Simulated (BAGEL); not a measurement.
**C3H8O2 (SMILES CC(O)CO): HF/cc-pVDZ (density fitting with cc-pvqz-jkfit)**

What is the energy change on altering one bond length of C3H8O2 at HF/cc-pVDZ (density fitting with cc-pvqz-jkfit)? 

Program for the calculation: BAGEL 1.2.2.

## 1. The molecule

C3H8O2: 13 atoms, total charge 0, spin state singlet. SMILES: `CC(O)CO`. The shape is that of a PBE0-D4/def2-TZVP optimisation. This is one conformer, not always the lowest.

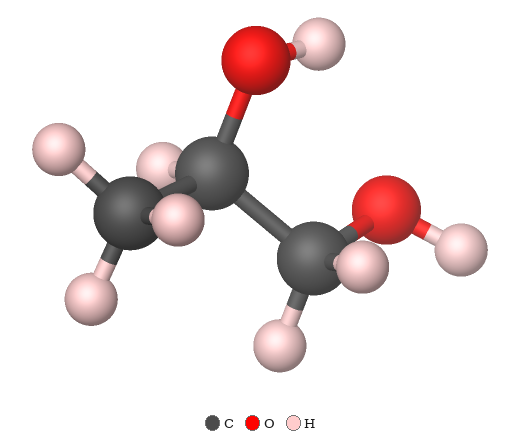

Viewed from a chosen angle; carbon dark grey, oxygen red, hydrogen pink.

## 2. The energy at HF/cc-pVDZ (density fitting with cc-pvqz-jkfit)

input.json reads:

```json
{ "bagel" : [

{
  "title" : "molecule",
  "basis" : "cc-pvdz.json",
  "df_basis" : "cc-pvqz-jkfit",
  "angstrom" : true,
  "geometry" : [
    { "atom" : "C", "xyz" : [   -1.436080,    0.479960,    0.609470 ] },
    { "atom" : "C", "xyz" : [   -0.120920,    0.522270,   -0.129310 ] },
    { "atom" : "O", "xyz" : [    0.781700,    1.306260,    0.620850 ] },
    { "atom" : "C", "xyz" : [    0.453850,   -0.861130,   -0.342780 ] },
    { "atom" : "O", "xyz" : [    1.701200,   -0.694950,   -0.995320 ] },
    { "atom" : "H", "xyz" : [   -1.813330,    1.492590,    0.757890 ] },
    { "atom" : "H", "xyz" : [   -1.307260,    0.018410,    1.591510 ] },
    { "atom" : "H", "xyz" : [   -2.181870,   -0.086910,    0.047700 ] },
    { "atom" : "H", "xyz" : [   -0.271620,    0.976190,   -1.121730 ] },
    { "atom" : "H", "xyz" : [    1.649140,    1.172880,    0.222610 ] },
    { "atom" : "H", "xyz" : [    0.582560,   -1.347000,    0.633390 ] },
    { "atom" : "H", "xyz" : [   -0.233470,   -1.464090,   -0.950720 ] },
    { "atom" : "H", "xyz" : [    2.196100,   -1.514510,   -0.943540 ] }
  ]
},
{ "title" : "hf" },
{ "title" : "print", "file" : "orbitals.molden", "orbitals" : true }

]}
```

The basis set cc-pVDZ is read from a file made from the Basis Set Exchange's data (not shown).

Run with:

```
BAGEL_NUM_THREADS=1 BAGEL input.json > input.out
```

The log of the run:

```text
* using 1 threads per process

  ===============================================================
  ===============================================================

  *** Geometry ***

  { "atom" : "C", "xyz" : [     -2.713798,      0.906993,      1.151731 ] },
  { "atom" : "C", "xyz" : [     -0.228506,      0.986947,     -0.244360 ] },
  { "atom" : "O", "xyz" : [      1.477199,      2.468474,      1.173236 ] },
  { "atom" : "C", "xyz" : [      0.857652,     -1.627300,     -0.647760 ] },
  { "atom" : "O", "xyz" : [      3.214802,     -1.313265,     -1.880882 ] },
  { "atom" : "H", "xyz" : [     -3.426697,      2.820586,      1.432205 ] },
  { "atom" : "H", "xyz" : [     -2.470363,      0.034790,      3.007518 ] },
  { "atom" : "H", "xyz" : [     -4.123137,     -0.164236,      0.090140 ] },
  { "atom" : "H", "xyz" : [     -0.513287,      1.844732,     -2.119762 ] },
  { "atom" : "H", "xyz" : [      3.116423,      2.216422,      0.420672 ] },
  { "atom" : "H", "xyz" : [      1.100879,     -2.545461,      1.196934 ] },
  { "atom" : "H", "xyz" : [     -0.441194,     -2.766729,     -1.796600 ] },
  { "atom" : "H", "xyz" : [      4.150028,     -2.862009,     -1.783032 ] },

  Number of auxiliary basis functions:      938

  Since a DF basis is specified, we compute 2- and 3-index integrals:
    o Being stored without compression. Storage requirement is 0.091 GB

  Number of basis functions:      110
  Number of electrons      :       42

    * METHOD: MOLECULE                             1.01

  *** RHF ***

  === Nuclear Repulsion ===
   196.0583213068

      * DIIS with orbital gradients will be used.

  === RHF iteration (cc-pvdz.json) ===
      0       -267.70477841          0.01451711           0.19
      1       -267.92088518          0.00848709           0.19
      2       -267.99253253          0.00147955           0.19
      3       -267.99521671          0.00046038           0.19
      4       -267.99539599          0.00008143           0.20
      5       -267.99540432          0.00001971           0.19
      6       -267.99540493          0.00000782           0.19
      7       -267.99540502          0.00000154           0.20
      8       -267.99540503          0.00000045           0.19
      9       -267.99540503          0.00000018           0.20
     10       -267.99540503          0.00000006           0.19
     11       -267.99540503          0.00000002           0.19
     12       -267.99540503          0.00000001           0.19
    * SCF iteration converged.

    * Permanent dipole moment:
           (    0.000660,     0.980198,     0.232009) a.u.

    * METHOD: HF                                   2.89

    * METHOD: PRINT                                0.02

  ===============================================================
```

It took 4.2 s on 1 thread of Arm Neoverse V2, shared host; peak memory 0.26 GiB.

## 3. The distorted shape, same level

job.json reads:

```json
{ "bagel": [

{
  "title": "molecule",
  "basis": "cc-pvdz.json",
  "df_basis": "cc-pvqz-jkfit",
  "angstrom": "true",
  "geometry": [
    { "atom": "C", "xyz": [   -1.539054,    0.868678,   -0.171510 ] },
    { "atom": "C", "xyz": [   -0.223894,    0.910988,   -0.910290 ] },
    { "atom": "O", "xyz": [    0.678726,    1.694978,   -0.160130 ] },
    { "atom": "C", "xyz": [    0.350876,   -0.472412,   -1.123760 ] },
    { "atom": "O", "xyz": [    1.598226,   -0.306232,   -1.776300 ] },
    { "atom": "H", "xyz": [   -1.916304,    1.881308,   -0.023090 ] },
    { "atom": "H", "xyz": [   -1.410234,    0.407128,    0.810530 ] },
    { "atom": "H", "xyz": [   -2.284844,    0.301808,   -0.733280 ] },
    { "atom": "H", "xyz": [   -0.374594,    1.364908,   -1.902710 ] },
    { "atom": "H", "xyz": [    1.546166,    1.561598,   -0.558370 ] },
    { "atom": "H", "xyz": [    0.582560,   -1.347000,    0.633390 ] },
    { "atom": "H", "xyz": [   -0.336444,   -1.075372,   -1.731700 ] },
    { "atom": "H", "xyz": [    2.093126,   -1.125792,   -1.724520 ] }
  ]
},
{ "title": "hf" },
{ "title": "print", "file": "orbitals.molden", "orbitals": "true" }

]}
```

The basis set cc-pVDZ is read from a file made from the Basis Set Exchange's data (not shown).

Run with:

```
BAGEL_NUM_THREADS=1 BAGEL job.json > job.out
```

The log of the run:

```text
* using 1 threads per process

  ===============================================================
  ===============================================================

  *** Geometry ***

  { "atom" : "C", "xyz" : [     -2.908391,      1.641564,     -0.324107 ] },
  { "atom" : "C", "xyz" : [     -0.423098,      1.721518,     -1.720199 ] },
  { "atom" : "O", "xyz" : [      1.282606,      3.203044,     -0.302602 ] },
  { "atom" : "C", "xyz" : [      0.663060,     -0.892729,     -2.123599 ] },
  { "atom" : "O", "xyz" : [      3.020209,     -0.578695,     -3.356721 ] },
  { "atom" : "H", "xyz" : [     -3.621290,      3.555157,     -0.043634 ] },
  { "atom" : "H", "xyz" : [     -2.664956,      0.769360,      1.531680 ] },
  { "atom" : "H", "xyz" : [     -4.317729,      0.570334,     -1.385698 ] },
  { "atom" : "H", "xyz" : [     -0.707880,      2.579302,     -3.595601 ] },
  { "atom" : "H", "xyz" : [      2.921830,      2.950993,     -1.055166 ] },
  { "atom" : "H", "xyz" : [      1.100879,     -2.545461,      1.196934 ] },
  { "atom" : "H", "xyz" : [     -0.635787,     -2.032159,     -3.272439 ] },
  { "atom" : "H", "xyz" : [      3.955435,     -2.127439,     -3.258870 ] },

  Number of auxiliary basis functions:      938

  Since a DF basis is specified, we compute 2- and 3-index integrals:
    o Being stored without compression. Storage requirement is 0.091 GB

  Number of basis functions:      110
  Number of electrons      :       42

    * METHOD: MOLECULE                             0.99

  *** RHF ***

  === Nuclear Repulsion ===
   193.2110432253

      * DIIS with orbital gradients will be used.

  === RHF iteration (cc-pvdz.json) ===
      0       -267.55085398          0.01472528           0.20
      1       -267.77134137          0.00902588           0.19
      2       -267.85524859          0.00154061           0.19
      3       -267.85866818          0.00053301           0.19
      4       -267.85897586          0.00012844           0.19
      5       -267.85900602          0.00004286           0.19
      6       -267.85900969          0.00001903           0.19
      7       -267.85901047          0.00000341           0.19
      8       -267.85901050          0.00000106           0.19
      9       -267.85901050          0.00000036           0.19
     10       -267.85901050          0.00000010           0.19
     11       -267.85901050          0.00000004           0.19
     12       -267.85901050          0.00000001           0.19
     13       -267.85901050          0.00000001           0.19
    * SCF iteration converged.

    * Permanent dipole moment:
           (    0.039818,     0.591360,     0.869102) a.u.

    * METHOD: HF                                   3.05

    * METHOD: PRINT                                0.02

  ===============================================================
```

It took 4.5 s on 1 thread of Arm Neoverse V2, shared host; peak memory 0.26 GiB.

## 4. What came out

Level: HF/cc-pVDZ (density fitting with cc-pvqz-jkfit).

| quantity | value |
| --- | --- |
| first shape: total energy | -267.99541 Eh |
| first shape: dipole moment | 2.56 D |
| first shape: HOMO energy | -11.55 eV |
| first shape: LUMO energy | 4.84 eV |
| first shape: HOMO–LUMO gap | 16.39 eV |
| distorted shape: total energy | -267.85901 Eh |
| distorted shape: dipole moment | 2.67 D |
| distorted shape: HOMO energy | -9.83 eV |
| distorted shape: LUMO energy | 2.26 eV |
| distorted shape: HOMO–LUMO gap | 12.08 eV |
| energy change with the C4–H11 bond stretched from 1.098 to 1.976 Å | 3.711 eV |

**Reading.** With the C4–H11 bond stretched from 1.098 to 1.976 Å the energy rises by 3.71 eV (358 kJ/mol). The first shape isn't relaxed at this level, so the change isn't measured from a minimum. A restricted reference can't describe the breaking bond well at this length.
